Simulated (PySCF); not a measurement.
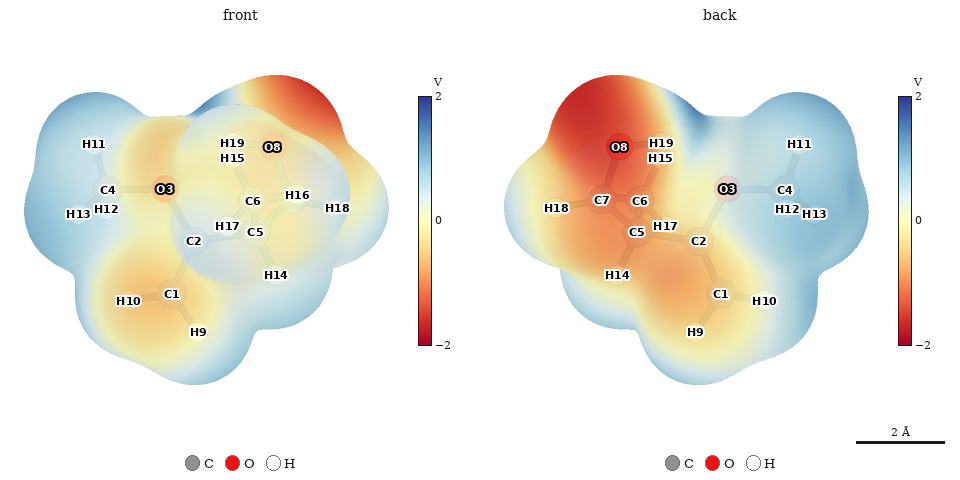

Figure 1: C₆H₁₁O₂ (doublet). The electrostatic potential painted on the density surface at 0.002 e/bohr³, seen from the front and from behind; red is negative and blue positive.

Geometry: GFN2-xTB.

Method: PySCF, UKS B3LYP, pcH-1 on C H O, non-relativistic, mean-field spin-orbit, GIAO.

```
atom    x (Å)    y (Å)    z (Å)
   C   1.3117  -1.4973  -0.0278
   C   0.4503  -0.4898  -0.0244
   O   0.6691   0.7529  -0.5660
   C   1.9110   0.9989  -1.1791
   C  -0.9239  -0.5726   0.6153
   C  -2.0054  -0.2884  -0.4529
   C  -1.0066   0.3636   1.7688
   O  -0.7362   1.6933   1.6248
   H   1.0446  -2.4329   0.4250
   H   2.2932  -1.4422  -0.4622
   H   1.8739   2.0287  -1.5313
   H   2.7346   0.8838  -0.4681
   H   2.0701   0.3289  -2.0288
   H  -1.0654  -1.5878   0.9919
   H  -1.8826   0.7132  -0.8560
   H  -2.9937  -0.3673  -0.0080
   H  -1.9225  -1.0068  -1.2653
   H  -1.5678   0.1304   2.6534
   H  -0.2642   1.8006   0.7833
```

**Which sites attract a positive test charge, and which a negative one?**

A positive charge is drawn to the negative regions and a negative charge to the positive ones. The most negative region (about −1.7 V) lies over O8, the most positive (about +1.3 V) over H19. O8 is a likely acceptor of a hydrogen bond.

Cost: the PySCF run behind this (19 atoms in its input) took 1.7 min on one thread of Arm Neoverse V1, with a peak memory of 1 GiB. The host was shared with other jobs, which can slow a run.
